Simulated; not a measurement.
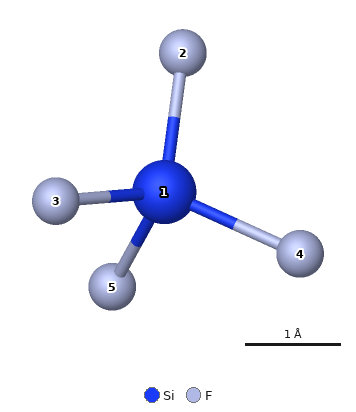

**Figure 1.** The input geometry (ball-and-stick view, seen on its broad side; atoms are numbered from 1 in the order of the input). Bond lengths as drawn: F–Si 1.51 to 1.64 Å.

Molecular dynamics, with input and output: SiF4 (part 1 of 5)

SiF4, computed with RKS r2SCAN/def2-SVP.

It belongs to a series of runs on one base structure; here: dynamics from the last frame of an earlier run. Figures and captions count atoms from 1; the log counts them from 0 in places.

## Output
```
Engine: dft, aarch64-unknown-linux-gnu
Functional definition: r2SCAN
  parameter k0 = 0.174
  parameter k1 = 0.065
  parameter a1 = 4.9479
  exchange = r2scan_x(k0 = k0, k1 = k1, a1 = a1)
  correlation = r2scan_c
788 factors; their error is unknown
mean field evaluation 1: about -18730.6909 eV, gradient 5.5e1 eV
mean field evaluation 2: about -18723.8558 eV, gradient 8.8e1 eV
mean field evaluation 4: about -18735.1485 eV, gradient 2.0e0 eV
mean field evaluation 8: about -18735.0984 eV, gradient 2.2e-2 eV
mean field -18735.09843908 eV, -688.5021685304 hartree, gradient 2.5e-5 eV, S^2 0.000000; 0 other end points of the search recorded, 0 dependent functions left out
the calculation of the forces begins
reference -18735.09844540 eV, -688.5021687625 hartree; 25, 25 occupied and 49, 49 virtual orbitals, 788 factors
md step     0: t =     0.00 fs  T =   700.0 K  F+E_penalty+E_count = -18735.09843908 eV  E_kin = 0.271446 eV  conserved = -18734.82699308 eV  (24 SCF iters)
these checks for a lower state are left out or cut short: starts, cluster_reference, orbital_swaps, neighbouring_geometries, increment
788 factors; their error is unknown
mean field evaluation 16: about -18735.1306 eV, gradient 1.9e-3 eV
mean field -18735.07520860 eV, -688.5013148261 hartree, gradient 6.8e-5 eV, S^2 0.000000; 0 other end points of the search recorded, 0 dependent functions left out
the calculation of the forces begins
reference -18735.07521493 eV, -688.5013150586 hartree; 25, 25 occupied and 49, 49 virtual orbitals, 788 factors
md step     1: t =     1.00 fs  T =   640.3 K  F+E_penalty+E_count = -18735.07520860 eV  E_kin = 0.248287 eV  conserved = -18734.82692136 eV  (25 SCF iters)
[... from here on the SCF iterations and repeated set-up lines of each step are left out, up to the last step ...]
md step     2: t =     2.00 fs  T =   619.8 K  F+E_penalty+E_count = -18735.06739903 eV  E_kin = 0.240353 eV  conserved = -18734.82704661 eV  (24 SCF iters)
md step     3: t =     3.00 fs  T =   633.7 K  F+E_penalty+E_count = -18735.07305659 eV  E_kin = 0.245720 eV  conserved = -18734.82733801 eV  (25 SCF iters)
md step     4: t =     4.00 fs  T =   670.2 K  F+E_penalty+E_count = -18735.08762342 eV  E_kin = 0.259905 eV  conserved = -18734.82772197 eV  (24 SCF iters)
md step     5: t =     5.00 fs  T =   714.2 K  F+E_penalty+E_count = -18735.10505398 eV  E_kin = 0.276951 eV  conserved = -18734.82810855 eV  (24 SCF iters)
md step     6: t =     6.00 fs  T =   749.9 K  F+E_penalty+E_count = -18735.11920080 eV  E_kin = 0.290791 eV  conserved = -18734.82841700 eV  (24 SCF iters)
md step     7: t =     7.00 fs  T =   764.6 K  F+E_penalty+E_count = -18735.12508191 eV  E_kin = 0.296497 eV  conserved = -18734.82859334 eV  (24 SCF iters)
md step     8: t =     8.00 fs  T =   750.7 K  F+E_penalty+E_count = -18735.11973668 eV  E_kin = 0.291125 eV  conserved = -18734.82862137 eV  (25 SCF iters)
md step     9: t =     9.00 fs  T =   706.7 K  F+E_penalty+E_count = -18735.10254618 eV  E_kin = 0.274051 eV  conserved = -18734.82850581 eV  (23 SCF iters)
md step    10: t =    10.00 fs  T =   636.7 K  F+E_penalty+E_count = -18735.07515162 eV  E_kin = 0.246885 eV  conserved = -18734.82827787 eV  (23 SCF iters)
md step    11: t =    11.00 fs  T =   549.3 K  F+E_penalty+E_count = -18735.04098809 eV  E_kin = 0.213015 eV  conserved = -18734.82798443 eV  (25 SCF iters)
md step    12: t =    12.00 fs  T =   456.2 K  F+E_penalty+E_count = -18735.00457916 eV  E_kin = 0.176921 eV  conserved = -18734.82767142 eV  (25 SCF iters)
md step    13: t =    13.00 fs  T =   369.8 K  F+E_penalty+E_count = -18734.97078236 eV  E_kin = 0.143411 eV  conserved = -18734.82738775 eV  (25 SCF iters)
md step    14: t =    14.00 fs  T =   301.4 K  F+E_penalty+E_count = -18734.94403541 eV  E_kin = 0.116884 eV  conserved = -18734.82717115 eV  (25 SCF iters)
md step    15: t =    15.00 fs  T =   259.7 K  F+E_penalty+E_count = -18734.92774423 eV  E_kin = 0.100721 eV  conserved = -18734.82704727 eV  (25 SCF iters)
md step    16: t =    16.00 fs  T =   249.8 K  F+E_penalty+E_count = -18734.92386254 eV  E_kin = 0.096865 eV  conserved = -18734.82702691 eV  (25 SCF iters)
md step    17: t =    17.00 fs  T =   272.4 K  F+E_penalty+E_count = -18734.93271003 eV  E_kin = 0.105642 eV  conserved = -18734.82710381 eV  (26 SCF iters)
md step    18: t =    18.00 fs  T =   324.5 K  F+E_penalty+E_count = -18734.95305633 eV  E_kin = 0.125844 eV  conserved = -18734.82725725 eV  (25 SCF iters)
md step    19: t =    19.00 fs  T =   399.8 K  F+E_penalty+E_count = -18734.98243492 eV  E_kin = 0.155035 eV  conserved = -18734.82745773 eV  (25 SCF iters)
md step    20: t =    20.00 fs  T =   490.0 K  F+E_penalty+E_count = -18735.01760495 eV  E_kin = 0.190008 eV  conserved = -18734.82767280 eV  (25 SCF iters)
md step    21: t =    21.00 fs  T =   586.1 K  F+E_penalty+E_count = -18735.05506052 eV  E_kin = 0.227285 eV  conserved = -18734.82787455 eV  (25 SCF iters)
md step    22: t =    22.00 fs  T =   679.7 K  F+E_penalty+E_count = -18735.09147974 eV  E_kin = 0.263562 eV  conserved = -18734.82804428 eV  (25 SCF iters)
md step    23: t =    23.00 fs  T =   763.4 K  F+E_penalty+E_count = -18735.12404766 eV  E_kin = 0.296037 eV  conserved = -18734.82816878 eV  (25 SCF iters)
md step    24: t =    24.00 fs  T =   832.0 K  F+E_penalty+E_count = -18735.15067187 eV  E_kin = 0.322621 eV  conserved = -18734.82824294 eV  (25 SCF iters)
md step    25: t =    25.00 fs  T =   882.0 K  F+E_penalty+E_count = -18735.17007852 eV  E_kin = 0.342036 eV  conserved = -18734.82827034 eV  (25 SCF iters)
md step    26: t =    26.00 fs  T =   912.4 K  F+E_penalty+E_count = -18735.18180738 eV  E_kin = 0.353823 eV  conserved = -18734.82824741 eV  (24 SCF iters)
md step    27: t =    27.00 fs  T =   924.1 K  F+E_penalty+E_count = -18735.18623078 eV  E_kin = 0.358353 eV  conserved = -18734.82817463 eV  (25 SCF iters)
md step    28: t =    28.00 fs  T =   920.1 K  F+E_penalty+E_count = -18735.18453823 eV  E_kin = 0.356809 eV  conserved = -18734.82805752 eV  (25 SCF iters)
md step    29: t =    29.00 fs  T =   905.5 K  F+E_penalty+E_count = -18735.17867484 eV  E_kin = 0.351134 eV  conserved = -18734.82789727 eV  (25 SCF iters)
md step    30: t =    30.00 fs  T =   887.0 K  F+E_penalty+E_count = -18735.17126722 eV  E_kin = 0.343944 eV  conserved = -18734.82770612 eV  (25 SCF iters)
md step    31: t =    31.00 fs  T =   872.4 K  F+E_penalty+E_count = -18735.16540890 eV  E_kin = 0.338307 eV  conserved = -18734.82750737 eV  (25 SCF iters)
md step    32: t =    32.00 fs  T =   870.0 K  F+E_penalty+E_count = -18735.16428038 eV  E_kin = 0.337374 eV  conserved = -18734.82733354 eV  (25 SCF iters)
md step    33: t =    33.00 fs  T =   886.7 K  F+E_penalty+E_count = -18735.17062508 eV  E_kin = 0.343847 eV  conserved = -18734.82722450 eV  (25 SCF iters)
md step    34: t =    34.00 fs  T =   926.8 K  F+E_penalty+E_count = -18735.18614287 eV  E_kin = 0.359393 eV  conserved = -18734.82721469 eV  (24 SCF iters)
md step    35: t =    35.00 fs  T =   990.6 K  F+E_penalty+E_count = -18735.21096858 eV  E_kin = 0.384127 eV  conserved = -18734.82732242 eV  (24 SCF iters)
md step    36: t =    36.00 fs  T =  1073.7 K  F+E_penalty+E_count = -18735.24340649 eV  E_kin = 0.416360 eV  conserved = -18734.82754080 eV  (25 SCF iters)
md step    37: t =    37.00 fs  T =  1167.4 K  F+E_penalty+E_count = -18735.28004527 eV  E_kin = 0.452712 eV  conserved = -18734.82783737 eV  (25 SCF iters)
md step    38: t =    38.00 fs  T =  1260.0 K  F+E_penalty+E_count = -18735.31626394 eV  E_kin = 0.488610 eV  conserved = -18734.82816180 eV  (25 SCF iters)
md step    39: t =    39.00 fs  T =  1338.6 K  F+E_penalty+E_count = -18735.34701937 eV  E_kin = 0.519066 eV  conserved = -18734.82845660 eV  (25 SCF iters)
md step    40: t =    40.00 fs  T =  1391.4 K  F+E_penalty+E_count = -18735.36773323 eV  E_kin = 0.539547 eV  conserved = -18734.82867343 eV  (26 SCF iters)
md step    41: t =    41.00 fs  T =  1409.9 K  F+E_penalty+E_count = -18735.37505437 eV  E_kin = 0.546733 eV  conserved = -18734.82878039 eV  (24 SCF iters)
md step    42: t =    42.00 fs  T =  1390.0 K  F+E_penalty+E_count = -18735.36736189 eV  E_kin = 0.539015 eV  conserved = -18734.82876532 eV  (24 SCF iters)
md step    43: t =    43.00 fs  T =  1332.4 K  F+E_penalty+E_count = -18735.34495906 eV  E_kin = 0.516691 eV  conserved = -18734.82863614 eV  (25 SCF iters)
md step    44: t =    44.00 fs  T =  1242.6 K  F+E_penalty+E_count = -18735.30996655 eV  E_kin = 0.481864 eV  conserved = -18734.82841305 eV  (24 SCF iters)
md step    45: t =    45.00 fs  T =  1129.8 K  F+E_penalty+E_count = -18735.26600408 eV  E_kin = 0.438129 eV  conserved = -18734.82812426 eV  (24 SCF iters)
md step    46: t =    46.00 fs  T =  1006.0 K  F+E_penalty+E_count = -18735.21771705 eV  E_kin = 0.390097 eV  conserved = -18734.82780855 eV  (25 SCF iters)
md step    47: t =    47.00 fs  T =   884.0 K  F+E_penalty+E_count = -18735.17017402 eV  E_kin = 0.342801 eV  conserved = -18734.82750423 eV  (25 SCF iters)
md step    48: t =    48.00 fs  T =   776.5 K  F+E_penalty+E_count = -18735.12826123 eV  E_kin = 0.301095 eV  conserved = -18734.82724569 eV  (25 SCF iters)
md step    49: t =    49.00 fs  T =   693.9 K  F+E_penalty+E_count = -18735.09610162 eV  E_kin = 0.269064 eV  conserved = -18734.82706980 eV  (25 SCF iters)
md step    50: t =    50.00 fs  T =   643.3 K  F+E_penalty+E_count = -18735.07647880 eV  E_kin = 0.249462 eV  conserved = -18734.82700590 eV  (25 SCF iters)
md step    51: t =    51.00 fs  T =   627.3 K  F+E_penalty+E_count = -18735.07038241 eV  E_kin = 0.243263 eV  conserved = -18734.82706863 eV  (24 SCF iters)
md step    52: t =    52.00 fs  T =   643.3 K  F+E_penalty+E_count = -18735.07679209 eV  E_kin = 0.249451 eV  conserved = -18734.82725080 eV  (24 SCF iters)
md step    53: t =    53.00 fs  T =   683.8 K  F+E_penalty+E_count = -18735.09280036 eV  E_kin = 0.265147 eV  conserved = -18734.82752198 eV  (25 SCF iters)
md step    54: t =    54.00 fs  T =   737.7 K  F+E_penalty+E_count = -18735.11409298 eV  E_kin = 0.286084 eV  conserved = -18734.82783400 eV  (25 SCF iters)
md step    55: t =    55.00 fs  T =   792.6 K  F+E_penalty+E_count = -18735.13570058 eV  E_kin = 0.307345 eV  conserved = -18734.82813274 eV  (25 SCF iters)
md step    56: t =    56.00 fs  T =   836.0 K  F+E_penalty+E_count = -18735.15284389 eV  E_kin = 0.324198 eV  conserved = -18734.82837201 eV  (24 SCF iters)
md step    57: t =    57.00 fs  T =   858.3 K  F+E_penalty+E_count = -18735.16166913 eV  E_kin = 0.332821 eV  conserved = -18734.82851904 eV  (24 SCF iters)
md step    58: t =    58.00 fs  T =   853.2 K  F+E_penalty+E_count = -18735.15978179 eV  E_kin = 0.330841 eV  conserved = -18734.82855503 eV  (25 SCF iters)
md step    59: t =    59.00 fs  T =   819.1 K  F+E_penalty+E_count = -18735.14655064 eV  E_kin = 0.317629 eV  conserved = -18734.82847855 eV  (25 SCF iters)
md step    60: t =    60.00 fs  T =   759.1 K  F+E_penalty+E_count = -18735.12316788 eV  E_kin = 0.294376 eV  conserved = -18734.82829344 eV  (25 SCF iters)
md step    61: t =    61.00 fs  T =   680.7 K  F+E_penalty+E_count = -18735.09253693 eV  E_kin = 0.263962 eV  conserved = -18734.82802547 eV  (24 SCF iters)
md step    62: t =    62.00 fs  T =   594.6 K  F+E_penalty+E_count = -18735.05887744 eV  E_kin = 0.230569 eV  conserved = -18734.82771397 eV  (25 SCF iters)
md step    63: t =    63.00 fs  T =   513.4 K  F+E_penalty+E_count = -18735.02711595 eV  E_kin = 0.199080 eV  conserved = -18734.82740353 eV  (25 SCF iters)
md step    64: t =    64.00 fs  T =   449.6 K  F+E_penalty+E_count = -18735.00215297 eV  E_kin = 0.174342 eV  conserved = -18734.82714665 eV  (25 SCF iters)
md step    65: t =    65.00 fs  T =   413.5 K  F+E_penalty+E_count = -18734.98803739 eV  E_kin = 0.160355 eV  conserved = -18734.82699025 eV  (25 SCF iters)
md step    66: t =    66.00 fs  T =   411.5 K  F+E_penalty+E_count = -18734.98723303 eV  E_kin = 0.159553 eV  conserved = -18734.82696284 eV  (25 SCF iters)
md step    67: t =    67.00 fs  T =   444.5 K  F+E_penalty+E_count = -18735.00017128 eV  E_kin = 0.172362 eV  conserved = -18734.82706747 eV  (25 SCF iters)
md step    68: t =    68.00 fs  T =   508.5 K  F+E_penalty+E_count = -18735.02521153 eV  E_kin = 0.197167 eV  conserved = -18734.82727766 eV  (25 SCF iters)
md step    69: t =    69.00 fs  T =   594.9 K  F+E_penalty+E_count = -18735.05902920 eV  E_kin = 0.230684 eV  conserved = -18734.82754943 eV  (25 SCF iters)
md step    70: t =    70.00 fs  T =   692.7 K  F+E_penalty+E_count = -18735.09729221 eV  E_kin = 0.268630 eV  conserved = -18734.82783450 eV  (25 SCF iters)
md step    71: t =    71.00 fs  T =   790.3 K  F+E_penalty+E_count = -18735.13542154 eV  E_kin = 0.306467 eV  conserved = -18734.82808952 eV  (25 SCF iters)
md step    72: t =    72.00 fs  T =   877.0 K  F+E_penalty+E_count = -18735.16928296 eV  E_kin = 0.340094 eV  conserved = -18734.82828116 eV  (25 SCF iters)
md step    73: t =    73.00 fs  T =   944.7 K  F+E_penalty+E_count = -18735.19570274 eV  E_kin = 0.366348 eV  conserved = -18734.82839857 eV  (25 SCF iters)
md step    74: t =    74.00 fs  T =   988.3 K  F+E_penalty+E_count = -18735.21269772 eV  E_kin = 0.383249 eV  conserved = -18734.82843821 eV  (25 SCF iters)
md step    75: t =    75.00 fs  T =  1005.9 K  F+E_penalty+E_count = -18735.21953219 eV  E_kin = 0.390054 eV  conserved = -18734.82840860 eV  (24 SCF iters)
md step    76: t =    76.00 fs  T =   998.4 K  F+E_penalty+E_count = -18735.21661597 eV  E_kin = 0.387162 eV  conserved = -18734.82832062 eV  (25 SCF iters)
md step    77: t =    77.00 fs  T =   969.5 K  F+E_penalty+E_count = -18735.20533878 eV  E_kin = 0.375955 eV  conserved = -18734.82818438 eV  (25 SCF iters)
md step    78: t =    78.00 fs  T =   924.8 K  F+E_penalty+E_count = -18735.18790121 eV  E_kin = 0.358625 eV  conserved = -18734.82801041 eV  (25 SCF iters)
md step    79: t =    79.00 fs  T =   871.6 K  F+E_penalty+E_count = -18735.16712931 eV  E_kin = 0.337987 eV  conserved = -18734.82781050 eV  (25 SCF iters)
md step    80: t =    80.00 fs  T =   818.2 K  F+E_penalty+E_count = -18735.14626079 eV  E_kin = 0.317263 eV  conserved = -18734.82760264 eV  (25 SCF iters)
md step    81: t =    81.00 fs  T =   773.1 K  F+E_penalty+E_count = -18735.12865230 eV  E_kin = 0.299787 eV  conserved = -18734.82740846 eV  (24 SCF iters)
md step    82: t =    82.00 fs  T =   744.4 K  F+E_penalty+E_count = -18735.11742071 eV  E_kin = 0.288651 eV  conserved = -18734.82725460 eV  (25 SCF iters)
md step    83: t =    83.00 fs  T =   738.2 K  F+E_penalty+E_count = -18735.11501653 eV  E_kin = 0.286273 eV  conserved = -18734.82717006 eV  (24 SCF iters)
md step    84: t =    84.00 fs  T =   758.1 K  F+E_penalty+E_count = -18735.12276953 eV  E_kin = 0.293957 eV  conserved = -18734.82718012 eV  (25 SCF iters)
md step    85: t =    85.00 fs  T =   803.3 K  F+E_penalty+E_count = -18735.14050797 eV  E_kin = 0.311515 eV  conserved = -18734.82729791 eV  (25 SCF iters)
md step    86: t =    86.00 fs  T =   869.3 K  F+E_penalty+E_count = -18735.16637126 eV  E_kin = 0.337091 eV  conserved = -18734.82751806 eV  (25 SCF iters)
md step    87: t =    87.00 fs  T =   947.1 K  F+E_penalty+E_count = -18735.19691182 eV  E_kin = 0.367261 eV  conserved = -18734.82781363 eV  (25 SCF iters)
md step    88: t =    88.00 fs  T =  1024.9 K  F+E_penalty+E_count = -18735.22751931 eV  E_kin = 0.397454 eV  conserved = -18734.82814304 eV  (24 SCF iters)
md step    89: t =    89.00 fs  T =  1089.8 K  F+E_penalty+E_count = -18735.25307474 eV  E_kin = 0.422596 eV  conserved = -18734.82846113 eV  (24 SCF iters)
md step    90: t =    90.00 fs  T =  1129.1 K  F+E_penalty+E_count = -18735.26869367 eV  E_kin = 0.437853 eV  conserved = -18734.82871840 eV  (25 SCF iters)
md step    91: t =    91.00 fs  T =  1133.1 K  F+E_penalty+E_count = -18735.27049089 eV  E_kin = 0.439386 eV  conserved = -18734.82886945 eV  (25 SCF iters)
md step    92: t =    92.00 fs  T =  1096.2 K  F+E_penalty+E_count = -18735.25631827 eV  E_kin = 0.425094 eV  conserved = -18734.82887141 eV  (24 SCF iters)
md step    93: t =    93.00 fs  T =  1019.1 K  F+E_penalty+E_count = -18735.22636867 eV  E_kin = 0.395188 eV  conserved = -18734.82871148 eV  (24 SCF iters)
md step    94: t =    94.00 fs  T =   908.8 K  F+E_penalty+E_count = -18735.18339393 eV  E_kin = 0.352417 eV  conserved = -18734.82839760 eV  (25 SCF iters)
md step    95: t =    95.00 fs  T =   778.6 K  F+E_penalty+E_count = -18735.13256029 eV  E_kin = 0.301920 eV  conserved = -18734.82796315 eV  (25 SCF iters)
md step    96: t =    96.00 fs  T =   646.3 K  F+E_penalty+E_count = -18735.08085506 eV  E_kin = 0.250613 eV  conserved = -18734.82748131 eV  (24 SCF iters)
md step    97: t =    97.00 fs  T =   531.3 K  F+E_penalty+E_count = -18735.03592426 eV  E_kin = 0.206042 eV  conserved = -18734.82705254 eV  (25 SCF iters)
md step    98: t =    98.00 fs  T =   450.9 K  F+E_penalty+E_count = -18735.00452045 eV  E_kin = 0.174859 eV  conserved = -18734.82677488 eV  (24 SCF iters)
md step    99: t =    99.00 fs  T =   416.1 K  F+E_penalty+E_count = -18734.99099934 eV  E_kin = 0.161351 eV  conserved = -18734.82671329 eV  (24 SCF iters)
md step   100: t =   100.00 fs  T =   429.3 K  F+E_penalty+E_count = -18734.99633523 eV  E_kin = 0.166480 eV  conserved = -18734.82687458 eV  (25 SCF iters)
md step   101: t =   101.00 fs  T =   484.2 K  F+E_penalty+E_count = -18735.01800692 eV  E_kin = 0.187772 eV  conserved = -18734.82720665 eV  (24 SCF iters)
md step   102: t =   102.00 fs  T =   567.5 K  F+E_penalty+E_count = -18735.05078191 eV  E_kin = 0.220081 eV  conserved = -18734.82761886 eV  (25 SCF iters)
md step   103: t =   103.00 fs  T =   662.6 K  F+E_penalty+E_count = -18735.08809137 eV  E_kin = 0.256931 eV  conserved = -18734.82801585 eV  (26 SCF iters)
md step   104: t =   104.00 fs  T =   752.9 K  F+E_penalty+E_count = -18735.12350772 eV  E_kin = 0.291968 eV  conserved = -18734.82832441 eV  (25 SCF iters)
md step   105: t =   105.00 fs  T =   825.4 K  F+E_penalty+E_count = -18735.15189660 eV  E_kin = 0.320091 eV  conserved = -18734.82851112 eV  (25 SCF iters)
md step   106: t =   106.00 fs  T =   871.8 K  F+E_penalty+E_count = -18735.17000342 eV  E_kin = 0.338051 eV  conserved = -18734.82857014 eV  (25 SCF iters)
md step   107: t =   107.00 fs  T =   888.6 K  F+E_penalty+E_count = -18735.17657530 eV  E_kin = 0.344582 eV  conserved = -18734.82851900 eV  (25 SCF iters)
md step   108: t =   108.00 fs  T =   877.3 K  F+E_penalty+E_count = -18735.17213532 eV  E_kin = 0.340180 eV  conserved = -18734.82838671 eV  (25 SCF iters)
md step   109: t =   109.00 fs  T =   842.5 K  F+E_penalty+E_count = -18735.15857221 eV  E_kin = 0.326712 eV  conserved = -18734.82819785 eV  (25 SCF iters)
md step   110: t =   110.00 fs  T =   791.7 K  F+E_penalty+E_count = -18735.13872863 eV  E_kin = 0.306997 eV  conserved = -18734.82797924 eV  (25 SCF iters)
md step   111: t =   111.00 fs  T =   733.4 K  F+E_penalty+E_count = -18735.11600241 eV  E_kin = 0.284415 eV  conserved = -18734.82774919 eV  (25 SCF iters)
```

The r2SCAN/def2-SVP dynamics run behind this (5 atoms in its input) took 4.3 min (wall time) on 2 threads of Arm Neoverse V1, with a peak memory of 0.13 GiB. Command: `dft run input.yaml --threads 2 --pin off --max-ram 3072MiB --backend cpu --events-out ev --progress --plain --runs-dir out`. The host was shared, so the time is rough. The program was a development build.
